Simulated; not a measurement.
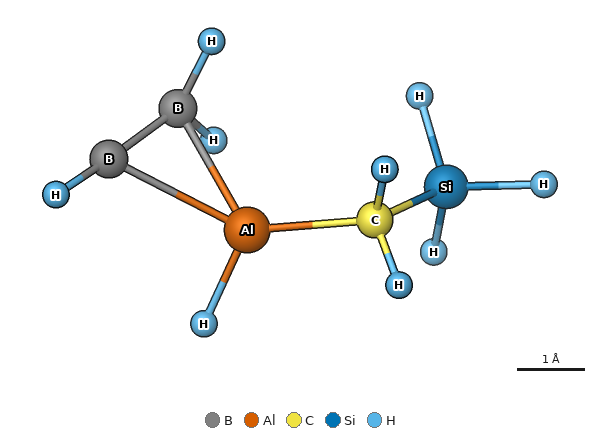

The structure as given in the input (ball-and-stick view, seen at a tilt). Sticks mark near contacts.

Geometry relaxation of CH9AlB2Si

The run: geometry relaxation of CH9AlB2Si. Method and program: RKS PBE-D4/def2-SVP.

## Input file
```yaml
crystal:
  periodic: [false, false, false]
  atoms:
    - { symbol: B, position_ang: [-2.058962, 0.051799, 0.767342] }
    - { symbol: B, position_ang: [-2.25088, -1.324977, 1.440832] }
    - { symbol: Al, position_ang: [-0.277549, -1.055576, 0.194422] }
    - { symbol: C, position_ang: [1.414254, -0.05806, 0.12365] }
    - { symbol: Si, position_ang: [1.465048, 1.28397, -1.207451] }
    - { symbol: H, position_ang: [-1.81703, 1.011708, 1.484201] }
    - { symbol: H, position_ang: [-1.880024, 0.201473, -0.454591] }
    - { symbol: H, position_ang: [-2.383241, -2.35967, 2.044624] }
    - { symbol: H, position_ang: [-0.469777, -2.424373, -0.628421] }
    - { symbol: H, position_ang: [1.60018, 0.429184, 1.106046] }
    - { symbol: H, position_ang: [2.245097, -0.772734, -0.067838] }
    - { symbol: H, position_ang: [2.803811, 1.975384, -1.270513] }
    - { symbol: H, position_ang: [0.41094, 2.325676, -0.938894] }
    - { symbol: H, position_ang: [1.185234, 0.686996, -2.564309] }
basis:
  gaussian: { orbitals: def2-SVP }
hamiltonian:
  xc: pbe
  dispersion: d4
output:
  forces: true
relax:
  f_tol: 0.003
  max_steps: 120
```

Hardware: 1 thread of Arm Neoverse V1, 24 GiB of memory available, shared host.

Command:
```bash
dft run input.yaml --threads 1 --pin off --max-ram 2560MiB --backend cpu --events-out ev --progress --plain --runs-dir out
```

## What the program printed
```
The last accepted step is kept in [file] (removed where the run ends without a failure and the disk answers)
Engine: dft, aarch64-unknown-linux-gnu
Functional definition: PBE
  parameter kappa = 0.804
  parameter beta = 0.06672455060314922
  exchange = pbe_x(kappa = kappa, mu = beta*pi^2/3)
  correlation = pbe_c(beta = beta)
1377 factors; their error is unknown
mean field evaluation 1: about -16978.0022 eV, gradient 6.5e1 eV
mean field evaluation 2: about -16955.6364 eV, gradient 9.8e1 eV
mean field evaluation 4: about -16989.9891 eV, gradient 1.0e1 eV
mean field evaluation 8: about -16990.3964 eV, gradient 2.5e-1 eV
mean field evaluation 16: about -16990.3261 eV, gradient 9.7e-4 eV
mean field -16990.32612718 eV, -624.3829687172 hartree, gradient 5.1e-5 eV, S^2 0.000000; 0 other end points of the search recorded, 0 dependent functions left out
the calculation of the forces begins
reference -16990.32617441 eV, -624.3829704527 hartree; 26, 26 occupied and 97, 97 virtual orbitals, 1377 factors
relax step   1: F+E_penalty+E_count = -16990.62899083 eV  Δ(F+E_penalty+E_count) = +0.000e0 eV  max|allowed force component| = 1.657e-2 eV/Å  Δτ_max = 0.0000 Å  (29 SCF iters, accepted)
these checks for a lower state are left out or cut short: starts, cluster_reference, orbital_swaps, neighbouring_geometries, increment
1377 factors; their error is unknown
mean field -16990.32615834 eV, -624.3829698625 hartree, gradient 1.7e-5 eV, S^2 0.000000; 0 other end points of the search recorded, 0 dependent functions left out
the calculation of the forces begins
reference -16990.32620558 eV, -624.3829715982 hartree; 26, 26 occupied and 97, 97 virtual orbitals, 1377 factors
relax step   2: F+E_penalty+E_count = -16990.62905671 eV  Δ(F+E_penalty+E_count) = -6.589e-5 eV  max|allowed force component| = 5.549e-3 eV/Å  Δτ_max = 0.0028 Å  (23 SCF iters, accepted)
these checks for a lower state are left out or cut short: starts, cluster_reference, orbital_swaps, neighbouring_geometries, increment
1377 factors; their error is unknown
mean field -16990.32615936 eV, -624.3829698997 hartree, gradient 1.7e-5 eV, S^2 0.000000; 0 other end points of the search recorded, 0 dependent functions left out
the calculation of the forces begins
reference -16990.32620659 eV, -624.3829716354 hartree; 26, 26 occupied and 97, 97 virtual orbitals, 1377 factors
relax step   3: F+E_penalty+E_count = -16990.62907814 eV  Δ(F+E_penalty+E_count) = -2.142e-5 eV  max|allowed force component| = 2.761e-3 eV/Å  Δτ_max = 0.0027 Å  (23 SCF iters, accepted)
these checks for a lower state are left out or cut short: starts, cluster_reference, orbital_swaps, neighbouring_geometries, increment
1377 factors; their error is unknown
mean field evaluation 32: about -16990.3966 eV, gradient 1.8e-1 eV
mean field -16990.32617383 eV, -624.3829704314 hartree, gradient 1.1e-5 eV, S^2 0.000000; 0 other end points of the search recorded, 0 dependent functions left out
the calculation of the forces begins
reference -16990.32622106 eV, -624.3829721671 hartree; 26, 26 occupied and 97, 97 virtual orbitals, 1377 factors
relax step   4: F+E_penalty+E_count = -16990.62909694 eV  Δ(F+E_penalty+E_count) = -1.880e-5 eV  max|allowed force component| = 3.831e-3 eV/Å  Δτ_max = 0.0047 Å  (23 SCF iters, accepted)
these checks for a lower state are left out or cut short: starts, cluster_reference, orbital_swaps, neighbouring_geometries, increment
1377 factors; their error is unknown
mean field -16990.32625734 eV, -624.3829735007 hartree, gradient 2.1e-5 eV, S^2 0.000000; 0 other end points of the search recorded, 0 dependent functions left out
the calculation of the forces begins
reference -16990.32630458 eV, -624.3829752364 hartree; 26, 26 occupied and 97, 97 virtual orbitals, 1377 factors
relax step   5: F+E_penalty+E_count = -16990.62914057 eV  Δ(F+E_penalty+E_count) = -4.363e-5 eV  max|allowed force component| = 5.592e-3 eV/Å  Δτ_max = 0.0177 Å  (31 SCF iters, accepted)
these checks for a lower state are left out or cut short: starts, cluster_reference, orbital_swaps, neighbouring_geometries, increment
1377 factors; their error is unknown
mean field -16990.32632725 eV, -624.3829760696 hartree, gradient 1.2e-5 eV, S^2 0.000000; 0 other end points of the search recorded, 0 dependent functions left out
the calculation of the forces begins
reference -16990.32637448 eV, -624.3829778052 hartree; 26, 26 occupied and 97, 97 virtual orbitals, 1377 factors
relax step   6: F+E_penalty+E_count = -16990.62915494 eV  Δ(F+E_penalty+E_count) = -1.437e-5 eV  max|allowed force component| = 5.754e-3 eV/Å  Δτ_max = 0.0115 Å  (24 SCF iters, accepted)
these checks for a lower state are left out or cut short: starts, cluster_reference, orbital_swaps, neighbouring_geometries, increment
1377 factors; their error is unknown
mean field -16990.32638223 eV, -624.3829780900 hartree, gradient 1.6e-5 eV, S^2 0.000000; 0 other end points of the search recorded, 0 dependent functions left out
the calculation of the forces begins
reference -16990.32642945 eV, -624.3829798256 hartree; 26, 26 occupied and 97, 97 virtual orbitals, 1377 factors
relax step   7: F+E_penalty+E_count = -16990.62916325 eV  Δ(F+E_penalty+E_count) = -8.309e-6 eV  max|allowed force component| = 2.210e-3 eV/Å  Δτ_max = 0.0052 Å  (23 SCF iters, accepted)
1377 factors; their error is unknown
mean field evaluation 64: about -16990.3872 eV, gradient 1.6e0 eV
```

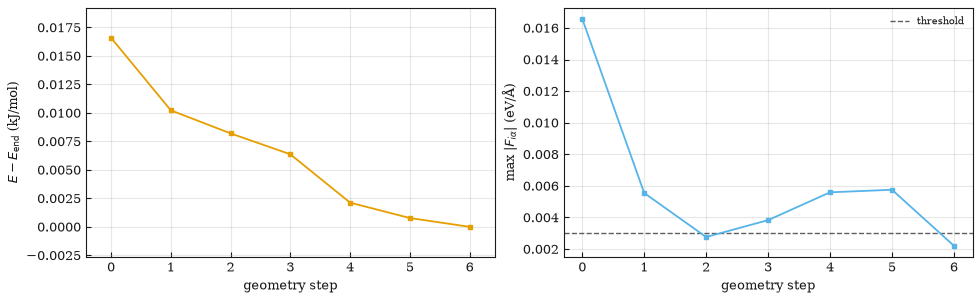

Progress of the relaxation, step by step (the first geometry is step 0 here and step 1 in the log).

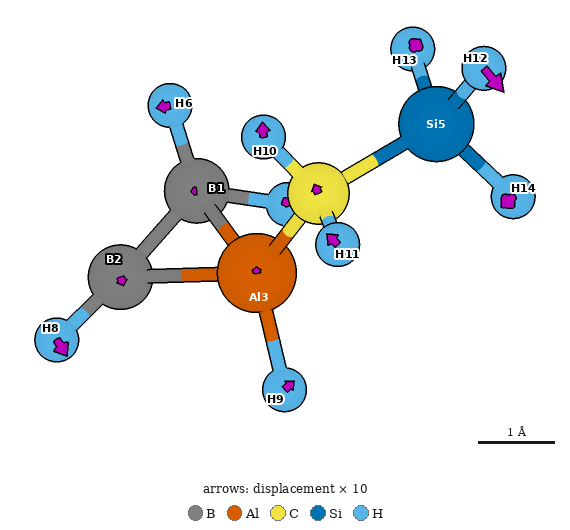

The starting structure with the displacements as pink arrows, magnified 10 times (ball-and-stick view, seen at a tilt). The two geometries are laid on each other by the best rigid fit. The largest move after the best rigid fit is that of H12, 0.043 Å. Largest moves by element: H 0.043 Å, C 0.015 Å, B 0.014 Å, Al 0.010 Å, Si 0.007 Å. After 6 geometry steps the energy has fallen by 0.02 kJ/mol. Largest force component: 0.017 eV/Å at the start, 0.0022 eV/Å at the end. (Atoms are counted from 1 in the order of the input.)

```
mean field -16990.32638223 eV, -624.3829780900 hartree, gradient 1.6e-5 eV, S^2 0.000000; 1 other end points of the search recorded, 0 dependent functions left out
the calculation of the forces begins
reference -16990.32642945 eV, -624.3829798256 hartree; 26, 26 occupied and 97, 97 virtual orbitals, 1377 factors
Total energy: -16990.62921047 eV, -624.3941068228 hartree
Atom 0 at    -2.060281     0.048398     0.775544 Å, force     0.001431    -0.000166    -0.000052 eV/Å
Atom 1 at    -2.253662    -1.335495     1.432247 Å, force     0.000549     0.000198    -0.000372 eV/Å
Atom 2 at    -0.274545    -1.047379     0.198315 Å, force    -0.001051     0.000879    -0.000480 eV/Å
Atom 3 at     1.415243    -0.046961     0.133493 Å, force    -0.000922    -0.000827     0.000835 eV/Å
Atom 4 at     1.466691     1.278972    -1.212311 Å, force     0.001809     0.000635    -0.002210 eV/Å
Atom 5 at    -1.827547     1.004015     1.500064 Å, force    -0.001367     0.000023     0.000320 eV/Å
Atom 6 at    -1.873846     0.208197    -0.444045 Å, force     0.000296     0.000152     0.001104 eV/Å
Atom 7 at    -2.390012    -2.376713     2.022271 Å, force     0.000213     0.000684    -0.000105 eV/Å
Atom 8 at    -0.463596    -2.409075    -0.637413 Å, force     0.000268    -0.001074    -0.000469 eV/Å
Atom 9 at     1.595348     0.449791     1.111635 Å, force     0.000235     0.000088    -0.000220 eV/Å
Atom 10 at     2.247136    -0.762840    -0.047796 Å, force    -0.000207     0.000571    -0.000193 eV/Å
Atom 11 at     2.813601     1.949756    -1.304223 Å, force    -0.000744    -0.000318     0.000799 eV/Å
Atom 12 at     0.431788     2.338855    -0.940346 Å, force    -0.000312    -0.001069     0.000018 eV/Å
Atom 13 at     1.160783     0.671280    -2.558333 Å, force    -0.000199     0.000225     0.001025 eV/Å
Dipole moment:     0.232457    -0.165032     0.237356 e Å
```

## Trajectory as extended XYZ (Å, eV, eV/Å), 7 frames, from step=1 to step=7
```
14
Properties=species:S:1:pos:R:3:forces:R:3 step=1 energy=-16990.62899
B    -2.0590    0.0518    0.7673    0.0016  -0.0166   0.0126
B    -2.2509   -1.3250    1.4408    0.0029   0.0063  -0.0019
Al   -0.2775   -1.0556    0.1944    0.0073   0.0091  -0.0003
C     1.4143   -0.0581    0.1236    0.0060   0.0089  -0.0012
Si    1.4650    1.2840   -1.2075   -0.0011  -0.0105   0.0043
H    -1.8170    1.0117    1.4842   -0.0038  -0.0067  -0.0067
H    -1.8800    0.2015   -0.4546    0.0006  -0.0023   0.0068
H    -2.3832   -2.3597    2.0446   -0.0010   0.0157  -0.0086
H    -0.4698   -2.4244   -0.6284   -0.0011  -0.0013  -0.0034
H     1.6002    0.4292    1.1060   -0.0048  -0.0037  -0.0088
H     2.2451   -0.7727   -0.0678   -0.0049   0.0029   0.0006
H     2.8038    1.9754   -1.2705   -0.0096  -0.0068  -0.0036
H     0.4109    2.3257   -0.9389    0.0024   0.0021   0.0018
H     1.1852    0.6870   -2.5643    0.0055   0.0029   0.0085
14
Properties=species:S:1:pos:R:3:forces:R:3 step=2 energy=-16990.62906
B    -2.0584    0.0512    0.7679    0.0011  -0.0055   0.0048
B    -2.2505   -1.3251    1.4410    0.0018   0.0009  -0.0008
Al   -0.2769   -1.0552    0.1940    0.0014   0.0034  -0.0004
C     1.4145   -0.0576    0.1240    0.0009   0.0053  -0.0003
Si    1.4643    1.2835   -1.2073    0.0039  -0.0055   0.0027
H    -1.8178    1.0113    1.4844   -0.0010  -0.0021  -0.0027
H    -1.8791    0.2007   -0.4538    0.0006  -0.0007   0.0016
H    -2.3840   -2.3591    2.0445   -0.0012   0.0042  -0.0026
H    -0.4699   -2.4230   -0.6307   -0.0005   0.0005  -0.0009
H     1.5991    0.4300    1.1062   -0.0017  -0.0013  -0.0028
H     2.2455   -0.7721   -0.0668   -0.0021   0.0017   0.0001
H     2.8031    1.9737   -1.2726   -0.0015  -0.0011  -0.0009
H     0.4116    2.3264   -0.9379    0.0006  -0.0003  -0.0003
H     1.1857    0.6861   -2.5637   -0.0023   0.0004   0.0027
14
Properties=species:S:1:pos:R:3:forces:R:3 step=3 energy=-16990.62908
B    -2.0580    0.0505    0.7685    0.0001   0.0019   0.0003
B    -2.2503   -1.3256    1.4408    0.0005  -0.0017  -0.0002
Al   -0.2765   -1.0545    0.1938   -0.0022   0.0001  -0.0011
C     1.4146   -0.0568    0.1246   -0.0003   0.0013   0.0008
Si    1.4647    1.2830   -1.2074   -0.0010  -0.0001   0.0010
H    -1.8181    1.0106    1.4849    0.0002   0.0011   0.0003
H    -1.8784    0.2002   -0.4530    0.0008   0.0001  -0.0014
H    -2.3849   -2.3595    2.0437   -0.0007  -0.0028   0.0008
H    -0.4701   -2.4212   -0.6327    0.0007   0.0006   0.0001
H     1.5980    0.4315    1.1065    0.0006   0.0003   0.0012
H     2.2458   -0.7711   -0.0653    0.0007  -0.0007   0.0007
H     2.8036    1.9723   -1.2746    0.0019   0.0001  -0.0012
H     0.4128    2.3266   -0.9379    0.0003   0.0010  -0.0001
H     1.1838    0.6849   -2.5629   -0.0015  -0.0012  -0.0013
14
Properties=species:S:1:pos:R:3:forces:R:3 step=4 energy=-16990.62910
B    -2.0580    0.0500    0.7693   -0.0005   0.0038  -0.0005
B    -2.2503   -1.3268    1.4401   -0.0008  -0.0022   0.0000
Al   -0.2763   -1.0535    0.1936   -0.0021  -0.0020   0.0002
C     1.4146   -0.0556    0.1257   -0.0013   0.0001   0.0023
Si    1.4649    1.2825   -1.2078   -0.0002   0.0023  -0.0014
H    -1.8187    1.0098    1.4861    0.0004   0.0017   0.0012
H    -1.8777    0.2005   -0.4520    0.0005   0.0004  -0.0024
H    -2.3857   -2.3612    2.0419    0.0001  -0.0038   0.0011
H    -0.4694   -2.4195   -0.6342    0.0006   0.0005   0.0000
H     1.5970    0.4336    1.1073    0.0012   0.0008   0.0019
H     2.2460   -0.7700   -0.0629    0.0013  -0.0010   0.0002
H     2.8047    1.9695   -1.2782    0.0022   0.0004  -0.0007
H     0.4152    2.3282   -0.9379    0.0002   0.0003   0.0001
H     1.1809    0.6832   -2.5620   -0.0018  -0.0012  -0.0020
14
Properties=species:S:1:pos:R:3:forces:R:3 step=5 energy=-16990.62914
B    -2.0588    0.0486    0.7720   -0.0009   0.0056  -0.0019
B    -2.2515   -1.3311    1.4370   -0.0019  -0.0016   0.0006
Al   -0.2755   -1.0505    0.1951   -0.0009  -0.0034  -0.0015
C     1.4147   -0.0510    0.1298   -0.0005  -0.0031   0.0039
Si    1.4660    1.2808   -1.2096   -0.0017   0.0055  -0.0035
H    -1.8218    1.0070    1.4913   -0.0004   0.0012   0.0018
H    -1.8759    0.2023   -0.4488   -0.0002   0.0007  -0.0005
H    -2.3883   -2.3681    2.0341    0.0014  -0.0030   0.0003
H    -0.4666   -2.4136   -0.6379    0.0010  -0.0004   0.0008
H     1.5949    0.4415    1.1101    0.0018   0.0016   0.0005
H     2.2465   -0.7661   -0.0546    0.0015  -0.0014   0.0001
H     2.8096    1.9594   -1.2919    0.0001  -0.0010   0.0004
H     0.4241    2.3339   -0.9377    0.0010  -0.0005  -0.0009
H     1.1695    0.6775   -2.5596   -0.0002  -0.0001   0.0000
14
Properties=species:S:1:pos:R:3:forces:R:3 step=6 energy=-16990.62915
B    -2.0596    0.0485    0.7745    0.0002   0.0013  -0.0021
B    -2.2524   -1.3339    1.4340   -0.0018  -0.0011  -0.0001
Al   -0.2751   -1.0483    0.1957    0.0011  -0.0019   0.0058
C     1.4149   -0.0482    0.1323   -0.0023  -0.0016   0.0017
Si    1.4665    1.2797   -1.2112    0.0014   0.0024  -0.0034
H    -1.8257    1.0053    1.4970    0.0007   0.0002   0.0007
H    -1.8747    0.2061   -0.4455   -0.0005   0.0010  -0.0015
H    -2.3891   -2.3736    2.0264    0.0011  -0.0015   0.0003
H    -0.4636   -2.4114   -0.6380   -0.0011   0.0013  -0.0006
H     1.5943    0.4470    1.1113    0.0003   0.0003   0.0002
H     2.2468   -0.7638   -0.0496    0.0003   0.0003  -0.0008
H     2.8127    1.9521   -1.3001   -0.0011   0.0002  -0.0006
H     0.4297    2.3378   -0.9394    0.0008  -0.0010   0.0008
H     1.1625    0.6734   -2.5583    0.0011   0.0003  -0.0004
14
Properties=species:S:1:pos:R:3:forces:R:3 step=7 energy=-16990.62916
B    -2.0603    0.0484    0.7755    0.0014  -0.0002  -0.0001
B    -2.2537   -1.3355    1.4322    0.0005   0.0002  -0.0004
Al   -0.2745   -1.0474    0.1983   -0.0011   0.0009  -0.0005
C     1.4152   -0.0470    0.1335   -0.0009  -0.0008   0.0008
Si    1.4667    1.2790   -1.2123    0.0018   0.0006  -0.0022
H    -1.8275    1.0040    1.5001   -0.0014   0.0000   0.0003
H    -1.8738    0.2082   -0.4440    0.0003   0.0002   0.0011
H    -2.3900   -2.3767    2.0223    0.0002   0.0007  -0.0001
H    -0.4636   -2.4091   -0.6374    0.0003  -0.0011  -0.0005
H     1.5953    0.4498    1.1116    0.0002   0.0001  -0.0002
H     2.2471   -0.7628   -0.0478   -0.0002   0.0006  -0.0002
H     2.8136    1.9498   -1.3042   -0.0007  -0.0003   0.0008
H     0.4318    2.3389   -0.9403   -0.0003  -0.0011   0.0000
H     1.1608    0.6713   -2.5583   -0.0002   0.0002   0.0010
```

## Key numbers

| quantity | value |
| --- | --- |
| outcome | converged |
| total energy | −16990.6292 eV |
| mean-field energy | −16990.3264 eV |
| largest force (length of the vector) at the end | 0.003 eV/Å |
| wall time | 45 s |
| peak memory | 0.16 GiB |
